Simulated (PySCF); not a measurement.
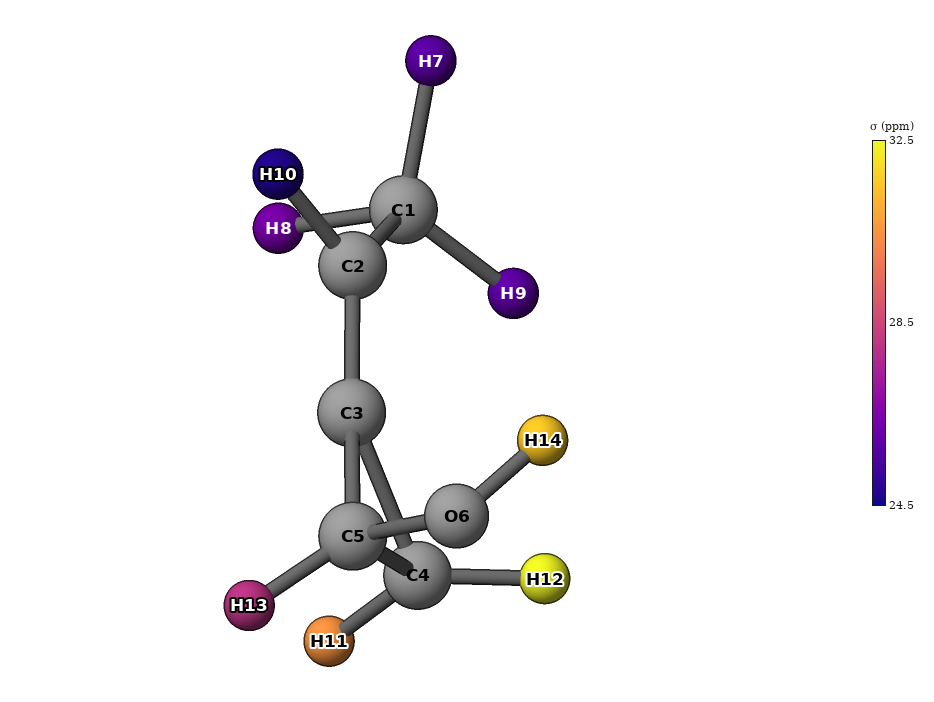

Atoms are coloured by their isotropic NMR shieldings (H only, the others grey). Geometry: a distorted geometry made from a computed GFN2-xTB structure, not a minimum. Properties computed with GIAO PBE0/pcSseg-1 NMR shielding, non-relativistic, gas phase (PySCF 2.14.0).

Give the isotropic NMR shieldings of the H atoms atom by atom.

```json
{"atom": "H7", "σ (ppm)": "25.84"}
{"atom": "H8", "σ (ppm)": "26.38"}
{"atom": "H9", "σ (ppm)": "25.90"}
{"atom": "H10", "σ (ppm)": "24.76"}
{"atom": "H11", "σ (ppm)": "30.47"}
{"atom": "H12", "σ (ppm)": "32.47"}
{"atom": "H13", "σ (ppm)": "28.04"}
{"atom": "H14", "σ (ppm)": "31.62"}
```

The PBE0/pcSseg-1 NMR shielding run behind this (14 atoms in its input) took 17 s of wall time on one thread of Arm Neoverse V1, with a peak memory of 0.69 GiB. The host was shared with other jobs.
